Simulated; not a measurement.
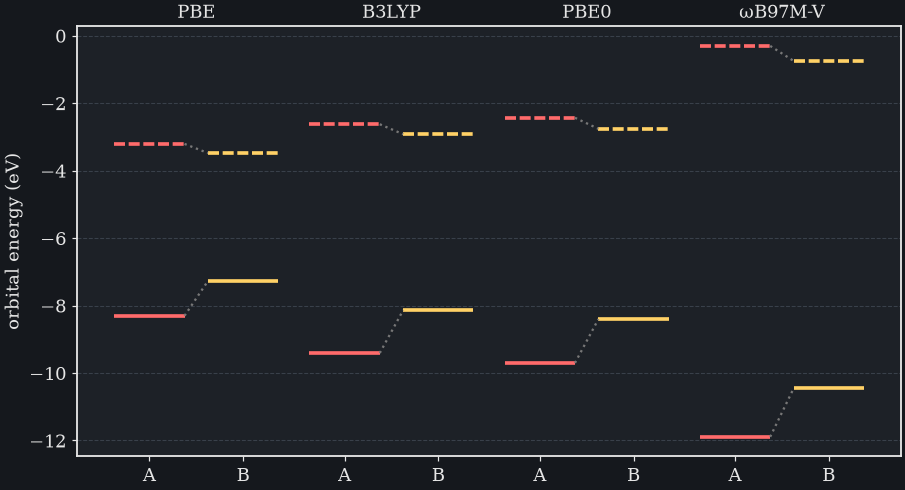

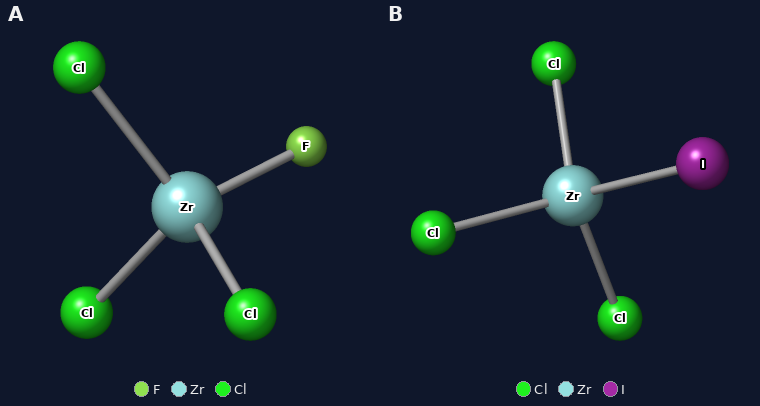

One change: A, ZrCl₃F (SMILES [F][Zr]([Cl])([Cl])[Cl]), becomes B, ZrICl₃ (SMILES [Cl][Zr]([Cl])([Cl])[I]). F on Zr is replaced by I. HOMO (solid) and LUMO (dashed) computed in def2-TZVPP at PBE0-D4/def2-TZVP geometries, both minima by their frequencies, gas phase.

### What does the change do to HOMO and LUMO?

PBE: the HOMO rises by 1.03 eV, the LUMO falls by 0.27 eV, and the separation goes from 5.09 to 3.79 eV. B3LYP: the HOMO rises by 1.27 eV, the LUMO falls by 0.30 eV, and the separation goes from 6.78 to 5.21 eV. PBE0: the HOMO rises by 1.30 eV, the LUMO falls by 0.33 eV, and the separation goes from 7.27 to 5.64 eV. ωB97M-V: the HOMO rises by 1.44 eV, the LUMO falls by 0.44 eV, and the separation goes from 11.59 to 9.71 eV.

### Do the functionals agree on the effect?

They agree on the direction for both levels; the HOMO shift lies between 1.03 and 1.44 eV and the LUMO shift between −0.44 and −0.27 eV, while the separations themselves differ by up to 6.5 eV between functionals.

Note: core potentials past krypton; spin-orbit coupling is left out, and with I it can shift these values.
